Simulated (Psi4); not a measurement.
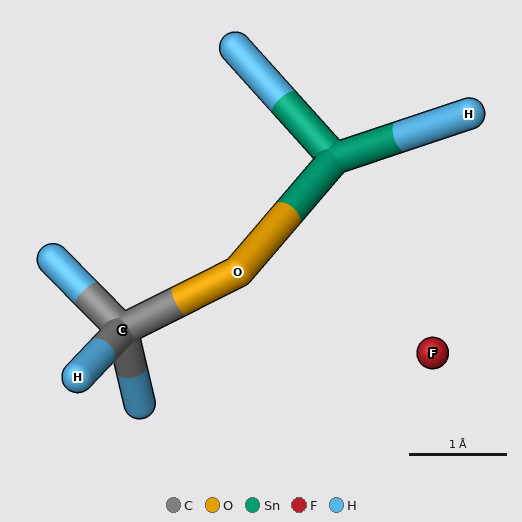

*The structure as given in the input (stick view, seen at a tilt). Sticks mark near contacts.*

**Single-point calculation of CH$_{5}$FOSn**

CH$_{5}$FOSn, computed with MP2/def2-TZVP, RHF, core potentials def2 (Psi4 1.11).

Input file (ch5fosn.inp)
```
memory 1600 mb

molecule mol {
  0 1
  C
  O 1 1.409304
  Sn 2 1.945493 1 120.64351
  F 3 3.4612 2 105.1371 1 -63.90113
  H 1 1.093262 2 108.00629 3 -171.76728
  H 1 1.09879 5 107.74403 2 -121.86522
  H 1 1.095988 5 108.18888 6 -116.81463
  H 3 1.701394 2 110.51011 1 48.35589
  H 3 1.691713 8 121.55987 2 -126.08544
  units angstrom
  symmetry c1
}

set globals {
  basis           def2-TZVP
  reference       rhf
  num_frozen_docc 7
}

result = energy("mp2")
```

Machine: 1 thread of Intel Xeon @ 2.90GHz (Ice Lake), 32 GiB of memory available, shared host.

Launched with:
```bash
psi4 ch5fosn.inp ch5fosn.out -n 1
```

The program's output
```
Psi4 1.11 release

    SCF Algorithm Type (re)set to DF.

   => Loading Basis Set <=

    Name: DEF2-TZVP
    Role: ORBITAL
    Keyword: BASIS

    !!!  WARNING: ECP capability is in beta. Please check occupations closely.  !!!

         ---------------------------------------------------------
                                   SCF
                              RHF Reference
                        1 Threads,   1525 MiB Core
         ---------------------------------------------------------

  ==> Geometry <==

    Molecular point group: c1
    Full point group: C1

    Geometry (in Angstrom), charge = 0, multiplicity = 1:

       Center              X                  Y                   Z               Mass
    ------------   -----------------  -----------------  -----------------  -----------------
         C            0.324915161405     1.543992279339    -2.009249856094    12.000000000000
         O            0.324915161405     1.543992279339    -0.599945856094    15.994914619570
         SN           0.324915161405    -0.129822771859     0.391662023782   119.902201630000
         F           -2.675522139678    -1.656593262809    -0.412236794624    18.998403162730
         H            0.473796526052     2.572994454900    -2.347200536809     1.007825032230
         H            1.134496843558     0.932508126829    -2.431155171600     1.007825032230
         H           -0.625958668433     1.183770601616    -2.418235184404     1.007825032230
         H            1.515748917238    -1.182421569237    -0.215538339331     1.007825032230
         H            0.256990718983     0.278260578754     2.032011719257     1.007825032230

  Running in c1 symmetry.

  Rotational constants: A =      0.11683  B =      0.06697  C =      0.04515 [cm^-1]
  Rotational constants: A =   3502.44500  B =   2007.72655  C =   1353.55866 [MHz]
  Nuclear repulsion =  185.298996265890850

  Charge       = 0
  Multiplicity = 1
  Electrons    = 50
  Nalpha       = 25
  Nbeta        = 25

  ==> Algorithm <==

  SCF Algorithm Type is DF.
  DIIS enabled.
  MOM disabled.
  Fractional occupation disabled.
  Guess Type is SAD.
  Energy threshold   = 1.00e-08
  Density threshold  = 1.00e-08
  Integral threshold = 1.00e-12

  ==> Primary Basis <==

  Basis Set: DEF2-TZVP
    Blend: DEF2-TZVP
    Number of shells: 69
    Number of basis functions: 173
    Number of Cartesian functions: 197
    Spherical Harmonics?: true
    Max angular momentum: 3

  Core potential: DEF2-TZVP
    Number of shells: 4
    Number of ECP primitives: 18
    Number of ECP core electrons: 28
    Max angular momentum: 3

   => Loading Basis Set <=

    Name: (DEF2-TZVP AUX)
    Role: JKFIT
    Keyword: DF_BASIS_SCF

  ==> Integral Setup <==

  DFHelper Memory: AOs need 0.116 GiB; user supplied 1.118 GiB.
  SCF_SUBTYPE=INCORE selected. In-core MEM_DF algorithm will be used.
  Using in-core AOs.

  ==> MemDFJK: Density-Fitted J/K Matrices <==

    J tasked:                   Yes
    K tasked:                   Yes
    wK tasked:                   No
    Memory [MiB]:              1144
    Algorithm:                 Core
    Schwarz Cutoff:           1E-12
    Mask sparsity (%):      11.1531
    Fitting Condition:        1E-10

   => Auxiliary Basis Set <=

  Basis Set: (DEF2-TZVP AUX)
    Blend: DEF2-UNIVERSAL-JKFIT
    Number of shells: 151
    Number of basis functions: 537
    Number of Cartesian functions: 684
    Spherical Harmonics?: true
    Max angular momentum: 5

  Minimum eigenvalue in the overlap matrix is 1.4809021239E-03.
  Reciprocal condition number of the overlap matrix is 2.0670538724E-04.
    Using symmetric orthogonalization.

  ==> Pre-Iterations <==

  SCF Guess: Superposition of Atomic Densities via on-the-fly atomic UHF (no occupation information).

 WARNING: Atomic UHF is not converging! Try casting from a smaller basis or call Rob at CCMST.
   -------------------------
    Irrep   Nso     Nmo
   -------------------------
     A        173     173
   -------------------------
    Total     173     173
   -------------------------

  ==> Iterations <==

                           Total Energy        Delta E     RMS |[F,P]|

   @DF-RHF iter SAD:  -425.88155771307152   -4.25882e+02   0.00000e+00
   @DF-RHF iter   1:  -428.12898310600042   -2.24743e+00   4.37820e-03 DIIS/ADIIS
   @DF-RHF iter   2:  -428.21296464307773   -8.39815e-02   3.96695e-03 DIIS/ADIIS
   @DF-RHF iter   3:  -428.35887757404703   -1.45913e-01   3.79094e-04 DIIS/ADIIS
   @DF-RHF iter   4:  -428.36115559168047   -2.27802e-03   1.67452e-04 DIIS/ADIIS
   @DF-RHF iter   5:  -428.36160692693278   -4.51335e-04   5.95897e-05 DIIS
   @DF-RHF iter   6:  -428.36168675489074   -7.98280e-05   2.45404e-05 DIIS
   @DF-RHF iter   7:  -428.36170991604951   -2.31612e-05   8.47436e-06 DIIS
   @DF-RHF iter   8:  -428.36171559124875   -5.67520e-06   3.58278e-06 DIIS
   @DF-RHF iter   9:  -428.36171617956740   -5.88319e-07   1.11604e-06 DIIS
   @DF-RHF iter  10:  -428.36171623097039   -5.14030e-08   3.18457e-07 DIIS
   @DF-RHF iter  11:  -428.36171623713483   -6.16444e-09   1.21746e-07 DIIS
   @DF-RHF iter  12:  -428.36171623833354   -1.19871e-09   4.44487e-08 DIIS
   @DF-RHF iter  13:  -428.36171623845615   -1.22611e-10   1.57443e-08 DIIS
   @DF-RHF iter  14:  -428.36171623847594   -1.97815e-11   6.14132e-09 DIIS
  Energy and wave function converged.

  ==> Post-Iterations <==

    Orbital Energies [Eh]
    ---------------------

    Doubly Occupied:

       1A    -26.041244     2A    -20.613776     3A    -11.309048
       4A     -5.993804     5A     -4.189138     6A     -4.180423
       7A     -4.179768     8A     -1.473414     9A     -1.454251
      10A     -1.451503    11A     -1.447280    12A     -1.443094
      13A     -1.359197    14A     -1.281021    15A     -0.952415
      16A     -0.751460    17A     -0.663899    18A     -0.656612
      19A     -0.634255    20A     -0.551211    21A     -0.502346
      22A     -0.496062    23A     -0.393445    24A     -0.393237
      25A     -0.366259

    Virtual:

      26A     -0.061310    27A      0.036790    28A      0.057258
      29A      0.107170    30A      0.126726    31A      0.145345
      32A      0.154847    33A      0.188066    34A      0.204049
      35A      0.212350    36A      0.230795    37A      0.248614
      38A      0.286393    39A      0.297897    40A      0.320960
      41A      0.333861    42A      0.374229    43A      0.388716
      44A      0.408763    45A      0.463993    46A      0.492876
      47A      0.508617    48A      0.551222    49A      0.600638
      50A      0.609914    51A      0.652049    52A      0.711919
      53A      0.731065    54A      0.743201    55A      0.745058
      56A      0.777061    57A      0.782795    58A      0.785331
      59A      0.852479    60A      0.865456    61A      0.880678
      62A      0.893092    63A      0.898338    64A      0.924699
      65A      0.940124    66A      0.948307    67A      1.036528
      68A      1.054298    69A      1.064486    70A      1.095414
      71A      1.140277    72A      1.169685    73A      1.224578
      74A      1.237480    75A      1.258816    76A      1.279362
      77A      1.335120    78A      1.367780    79A      1.396897
      80A      1.670592    81A      1.701464    82A      1.764707
      83A      1.784581    84A      1.803200    85A      1.826450
      86A      1.851960    87A      1.886977    88A      1.912235
      89A      1.977434    90A      1.993084    91A      2.014059
      92A      2.129725    93A      2.246151    94A      2.272847
      95A      2.291135    96A      2.315532    97A      2.408455
      98A      2.424085    99A      2.473864   100A      2.478774
     101A      2.484780   102A      2.491802   103A      2.491961
     104A      2.494103   105A      2.498975   106A      2.516458
     107A      2.526240   108A      2.555141   109A      2.576721
     110A      2.598890   111A      2.616816   112A      2.622066
     113A      2.697733   114A      2.729568   115A      2.807203
     116A      2.824132   117A      2.911606   118A      2.937891
     119A      3.012601   120A      3.072556   121A      3.155877
     122A      3.246080   123A      3.359436   124A      3.400427
     125A      3.513689   126A      3.566330   127A      3.594925
     128A      3.685595   129A      3.725845   130A      3.843772
     131A      3.850205   132A      3.856475   133A      3.872926
     134A      3.902805   135A      3.918063   136A      3.962139
     137A      4.247003   138A      4.486531   139A      4.558476
     140A      4.677674   141A      4.822630   142A      5.566677
     143A      5.580295   144A      5.732593   145A      5.809527
     146A      6.160800   147A      6.233912   148A      6.359860
     149A      6.930595   150A      7.006648   151A      7.186936
     152A      7.426759   153A      7.477732   154A      7.640193
     155A      7.640920   156A      7.641068   157A      7.645282
     158A      7.645310   159A      7.652682   160A      7.652685
     161A      9.113502   162A      9.114679   163A      9.118343
     164A      9.118450   165A      9.125176   166A     23.387268
     167A     36.902798   168A     37.308736   169A     37.436813
     170A     37.538255   171A     45.208822   172A     58.381839
     173A    113.983278

    Final Occupation by Irrep:
              A
    DOCC [    25 ]
    NA   [    25 ]
    NB   [    25 ]

  @DF-RHF Final Energy:  -428.36171623847594

   => Energetics <=

    Nuclear Repulsion Energy =            185.2989962658908496
    One-Electron Energy =               -1041.7651044018550692
    Two-Electron Energy =                 428.1043918974882558
    Total Energy =                       -428.3617162384759354

Computation Completed

Properties will be evaluated at   0.000000,   0.000000,   0.000000 [a0]

Properties computed using the SCF density matrix

 Multipole Moments:

 ------------------------------------------------------------------------------------
     Multipole            Electronic (a.u.)      Nuclear  (a.u.)        Total (a.u.)
 ------------------------------------------------------------------------------------

 L = 1.  Multiply by 2.5417464519 to convert [e a0] to [Debye]
 Dipole X            :         22.3343194          -18.1936767            4.1406426
 Dipole Y            :        -12.8246500           14.4291243            1.6044743
 Dipole Z            :         33.5197461          -32.7465918            0.7731542
 Magnitude           :                                                    4.5074412

 ------------------------------------------------------------------------------------

	total time  =          3 seconds =       0.05 minutes

  //>>>>>>>>>>>>>>>>>>>>>>>>>>>>>>>>>>>//
  //               DFMP2               //
  //<<<<<<<<<<<<<<<<<<<<<<<<<<<<<<<<<<<//

   => Loading Basis Set <=

    Name: (DEF2-TZVP AUX)
    Role: RIFIT
    Keyword: DF_BASIS_MP2

	 --------------------------------------------------------
	                          DF-MP2
	      2nd-Order Density-Fitted Moller-Plesset Theory
	              RMP2 Wavefunction,   1 Threads

	 --------------------------------------------------------

   => Auxiliary Basis Set <=

  Basis Set: (DEF2-TZVP AUX)
    Blend: DEF2-TZVP-RI
    Number of shells: 139
    Number of basis functions: 487
    Number of Cartesian functions: 629
    Spherical Harmonics?: true
    Max angular momentum: 5

	 --------------------------------------------------------
	                 NBF =   173, NAUX =   487
	 --------------------------------------------------------
	   CLASS    FOCC     OCC    AOCC    AVIR     VIR    FVIR
	   PAIRS       7      25      18     148     148       0
	 --------------------------------------------------------

	-----------------------------------------------------------
	 ==================> DF-MP2 Energies <====================
	-----------------------------------------------------------
	 Reference Energy          =    -428.3617162384759354 [Eh]
	 Singles Energy            =      -0.0000000000000000 [Eh]
	 Same-Spin Energy          =      -0.2696358227394837 [Eh]
	 Opposite-Spin Energy      =      -0.7222265816783052 [Eh]
	 Correlation Energy        =      -0.9918624044177889 [Eh]
	 Total Energy              =    -429.3535786428937513 [Eh]
	-----------------------------------------------------------
	 ================> DF-SCS-MP2 Energies <==================
	-----------------------------------------------------------
	 SCS Same-Spin Scale       =       0.3333333333333333 [-]
	 SCS Opposite-Spin Scale   =       1.2000000000000000 [-]
	 SCS Same-Spin Energy      =      -0.0898786075798279 [Eh]
	 SCS Opposite-Spin Energy  =      -0.8666718980139663 [Eh]
	 SCS Correlation Energy    =      -0.9565505055937942 [Eh]
	 SCS Total Energy          =    -429.3182667440697173 [Eh]
	-----------------------------------------------------------

	total time  =          0 seconds =       0.00 minutes

    Psi4 run time: 0:00:03.67
```

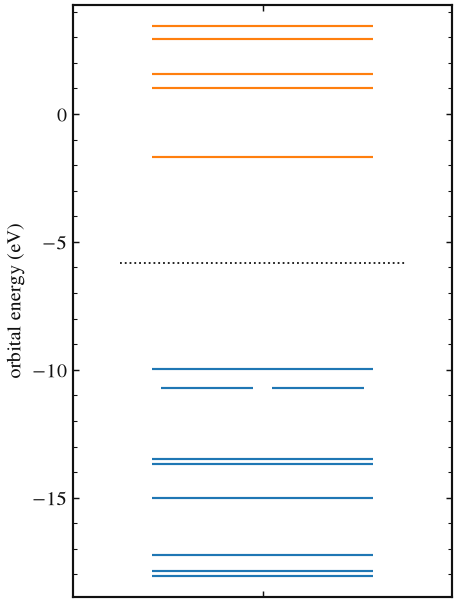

*Orbital energies near the frontier (SCF reference); the dotted line parts filled from empty levels, and levels within 0.02 eV of each other stand side by side.*

Highest filled −9.97 eV, lowest empty −1.67 eV, 8.30 eV apart.

Key numbers

| quantity | value |
| --- | --- |
| outcome | converged |
| total energy | −429.353579 hartree |
| SCF energy | −428.361716 hartree |
| MP2 energy | −429.353579 hartree |
| correlation energy | −0.991862 hartree |
| basis functions | 173 |
| HOMO of the SCF reference | −9.97 eV |
| LUMO of the SCF reference | −1.67 eV |
| wall time | 4.8 s |
| peak memory | 0.33 GiB |
